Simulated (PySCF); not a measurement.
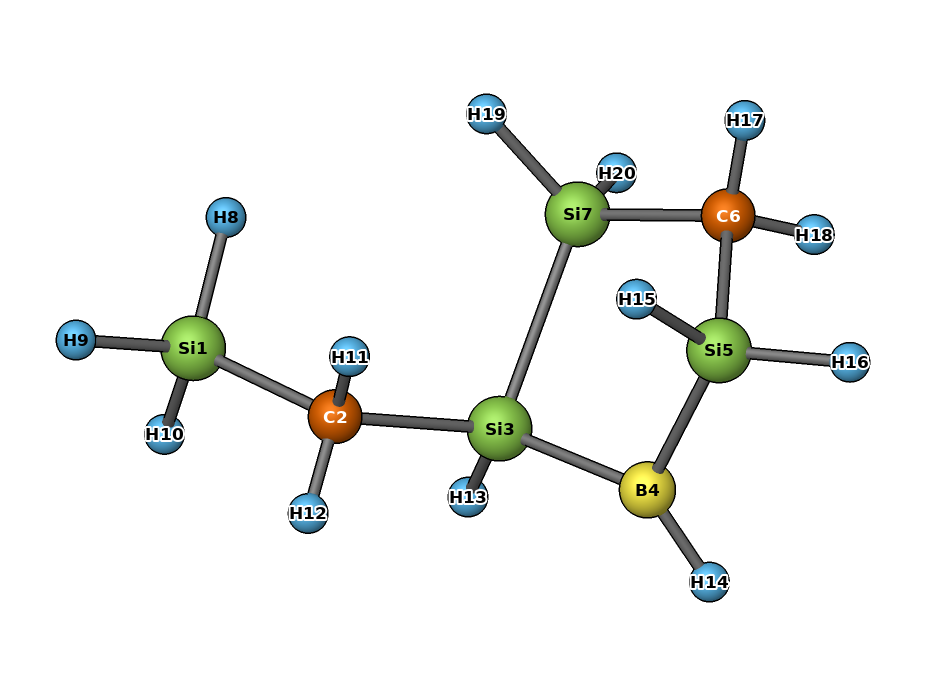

The questions are on ESP-fitted charges. The computed structure is the end point of a GFN2-xTB optimisation. No frequency run is at hand to confirm it as a minimum. Properties computed with PBE0/pcSseg-1, gas phase (PySCF 2.14.0).

### Which atom carries the highest charge (most positive or least negative)?

Si1 (0.42 e).

### And the lowest?

C2 (−0.36 e).

Give the ESP-fitted charges atom by atom.

| atom | value (e) |
| --- | --- |
| Si1 | 0.42 |
| C2 | −0.36 |
| Si3 | 0.16 |
| B4 | 0.12 |
| Si5 | 0.24 |
| C6 | −0.34 |
| Si7 | 0.27 |
| H8 | −0.11 |
| H9 | −0.11 |
| H10 | −0.10 |
| H11 | 0.08 |
| H12 | 0.12 |
| H13 | −0.11 |
| H14 | −0.08 |
| H15 | −0.08 |
| H16 | −0.11 |
| H17 | 0.10 |
| H18 | 0.10 |
| H19 | −0.08 |
| H20 | −0.11 |

The geometry is semi-empirical. Around B, Si such bond lengths and angles can be off by a tenth of an ångström or more and by several degrees, and values that hang on the shape move with them.

Timing: the PBE0/pcSseg-1 NMR shielding run behind this (20 atoms in its input) took 2.8 min of wall time on one thread of Intel Xeon at 2.5 GHz, with a peak memory of 1 GiB. The host was shared with other jobs, which can slow a run.
